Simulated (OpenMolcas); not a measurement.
## Run report: Yb³⁺ complex, multiconfigurational calculation

- system: Yb³⁺ with 8 ligands (F; cube, 2.29 Å), neutralised by 8 outer point charges of +0.62 e, whose field is part of the energies.
- method: state-averaged SS-CASPT2, IPEA shift 0.25, imaginary shift 0.1 hartree, closed shells 5s 5p of the metal and the valence shells of the ligands correlated, active space 13 electrons in the shell 4f, basis ANO-RCC-VTZP on the metal and ANO-RCC-VTZP on the ligands, DKH2 scalar Hamiltonian, spin-orbit coupling by RASSI with atomic mean-field integrals (OpenMolcas)

## Input
```
&GATEWAY
Coord
9

Yb 0.0 0.0 0.0
F 1.322132 1.322132 1.322132
F 1.322132 1.322132 -1.322132
F 1.322132 -1.322132 1.322132
F 1.322132 -1.322132 -1.322132
F -1.322132 1.322132 1.322132
F -1.322132 1.322132 -1.322132
F -1.322132 -1.322132 1.322132
F -1.322132 -1.322132 -1.322132
Basis=Yb.ANO-RCC-VTZP,F.ANO-RCC-VTZP
Group=XYZ
NoMove
AngMom=0.0 0.0 0.0
AMFI
RICD
XField
4 Angstrom 0
2.707773 2.707773 2.707773 0.625000
2.707773 2.707773 -2.707773 0.625000
2.707773 -2.707773 2.707773 0.625000
2.707773 -2.707773 -2.707773 0.625000
&SEWARD
&RASSCF
FileOrb=start.orb
Symmetry=2
Spin=2
nActEl=13 0 0
Inactive=35 32
Ras2=0 7
CIRoot=7 7 1
SDav=7
CIMx=300
Iter=150 100
PrWF=0.3
OrbListing=Nothing
MaxOrb=0
LevShft=1.0
>>> COPY $Project.JobIph JOB001
&RASSI
NrOfJobIphs=1 7
1 2 3 4 5 6 7
IphNames
JOB001
EJob
SpinOrbit
DIPRint=1.0
SOCoupling=1000.0
Subsets=2
Property=9
'ANGMOM' 1 'ANGMOM' 2 'ANGMOM' 3 'MLTPL  1' 1 'MLTPL  1' 2 'MLTPL  1' 3
'AMFI' 1 'AMFI' 2 'AMFI' 3
SOProperty=3
'ANGMOM' 1 'ANGMOM' 2 'ANGMOM' 3
>>> COPY JOB001 $Project.JobIph
&CASPT2
Multistate=7 1 2 3 4 5 6 7
NoMult
Frozen=18 13
IPEA=0.25
Imaginary=0.1
MaxIter=60
WThr=0.0 0.3 0.05
PrWF=0.5
NoMix
```

The file start.orb holds starting orbitals from an earlier step. A driver script formed the levels outside the program, from RASSI's spin-orbit matrix and the CASPT2 energies (for multi-state variants, the effective Hamiltonian), averaged over the components of each term or state. The log and the time are those of the CASPT2 step.

Launched with:
```bash
OMP_NUM_THREADS=1 MOLCAS_MEM=3686 MOLCAS_PROJECT=a pymolcas a.inp > a.log  # once for each step of the input, in one work folder
```

## Log (extracts)
```
--- CASPT2 ---
Orbital specifications:
      -----------------------

      Symmetry species                           1   2
                                                ag  au
      Frozen orbitals                           18  13
      Inactive orbitals                         17  19
      Active orbitals                            0   7
      Secondary orbitals                       136 134
      Deleted orbitals                           0   0
      Number of basis functions                171 173
Type of calculation                        SS-CASPT2
      Fock operator                              state-specific
      IPEA shift                                 0.25
      Real shift                                 0.00
      Imaginary shift                            0.10
      The input orbitals will be transformed to quasi-canonical
Reference energy:      -14845.1056533932
      E2 (Non-variational):      -3.3615675731
      Shift correction:          -0.0017724971
      E2 (Variational):          -3.3633400701
      Total energy:          -14848.4689934634
      Residual norm:              0.0000004592
      Reference weight:           0.61372
      Contributions to the CASPT2 correlation energy
      Active & Virtual Only:         -0.5327654631
      One Inactive Excited:          -0.3479385393
      Two Inactive Excited:          -2.4808635707
Reference energy:      -14845.1031377053
      E2 (Non-variational):      -3.3608258572
      Shift correction:          -0.0017731341
      E2 (Variational):          -3.3625989913
      Total energy:          -14848.4657366966
      Residual norm:              0.0000006554
      Reference weight:           0.61372
      Contributions to the CASPT2 correlation energy
      Active & Virtual Only:         -0.5325507535
      One Inactive Excited:          -0.3479597790
      Two Inactive Excited:          -2.4803153247
::    CASPT2 Root  1     Total energy: -14848.46899346
::    CASPT2 Root  2     Total energy: -14848.46573670
::    CASPT2 Root  3     Total energy: -14848.46569995
::    CASPT2 Root  4     Total energy: -14848.46572141
::    CASPT2 Root  5     Total energy: -14848.46561154
::    CASPT2 Root  6     Total energy: -14848.46562002
::    CASPT2 Root  7     Total energy: -14848.46562887
```

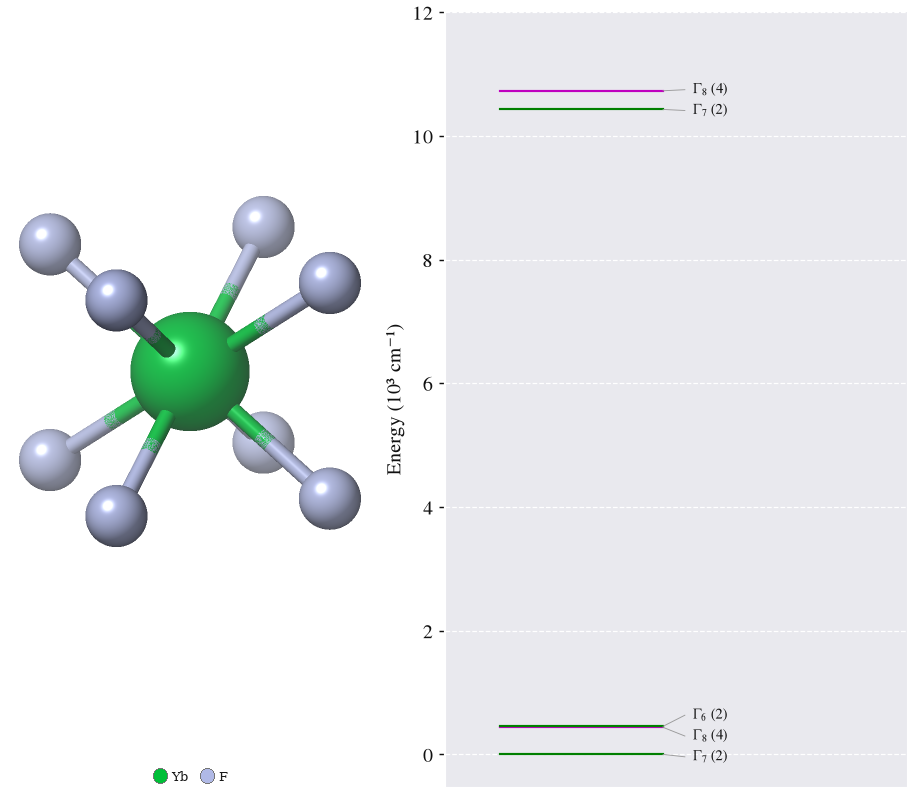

Yb³⁺ (4f¹³) with 8 ligands, F⁻, at 2.29 Å (arrangement: cube, Oh), neutralised by outer point charges of +0.62 e, and its levels. Labels give the representation in O, Td, D4 or D3 as the site allows (double group for half-integer spin) where it could be assigned and, in brackets, the degeneracy; spin-free states, where drawn, share the zero of the spin-orbit levels. The ground level is Γ₇, a Kramers doublet, 100 % from states of spin multiplicity 2. Its principal g values are 3.46, 3.46 and 3.46, isotropic. The next level lies at 438 cm⁻¹ (Γ₈). The lowest J multiplet spreads over 454 cm⁻¹.

## Key numbers

- outcome: converged
- energy of the lowest spin-free term: −14848.46899 hartree
- energy of the lowest spin-orbit level: −14848.48777 hartree
- CASPT2 correlation energy: −3.3633 hartree
- largest spread among components of a term: 8.1 cm⁻¹
- lowest reference weight: 0.614
- hardware: 1 thread of Arm Neoverse V1, 24 GiB of memory available, shared host
- wall time: 11 min
- peak memory: 0.83 GiB

## Notes

Caveats: distances are set from ionic radii, not optimised.
